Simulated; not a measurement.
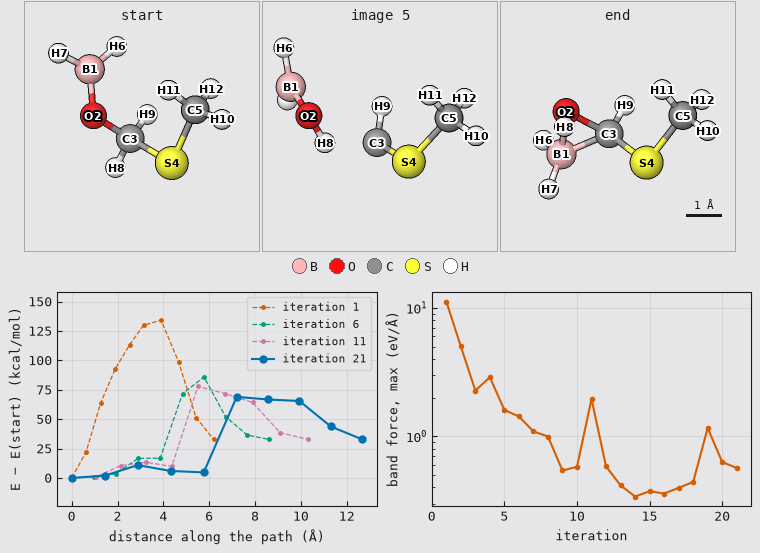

A nudged-elastic-band calculation for C₂H₇BOS. Images are numbered from 0 (start) to 9 (end). The plot follows the band through its iterations. The picture is a ball-and-stick view, seen at a tilt.

Level of theory: RKS r2SCAN-D4/6-31G*. Run with 8 movable images; no climbing image; force threshold 0.03 eV/Å; iteration limit 21; starting path through a guess of the saddle point.

**Did the band converge, and can the barrier be trusted?**

The result isn't final. The band hadn't converged when the run stopped after 21 iterations. The largest component of the band force went from 11 to 0.57 eV/Å. The barrier read from it is provisional: over the last two iterations the highest image moved from 71.7 kcal/mol to 68.9 kcal/mol. The first iteration put the highest image at 134.2 kcal/mol. The energy climbs by 68.9 kcal/mol to image 5 and then falls by 36.1 kcal/mol, so the end point sits at +32.8 kcal/mol.

Time and hardware: the r2SCAN-D4/6-31G* path search behind this (12 atoms in its input) lasted 17 min of wall time on 2 threads of AMD EPYC 7571, with a peak memory of 0.18 GiB. The host was shared, and the program was a development build.
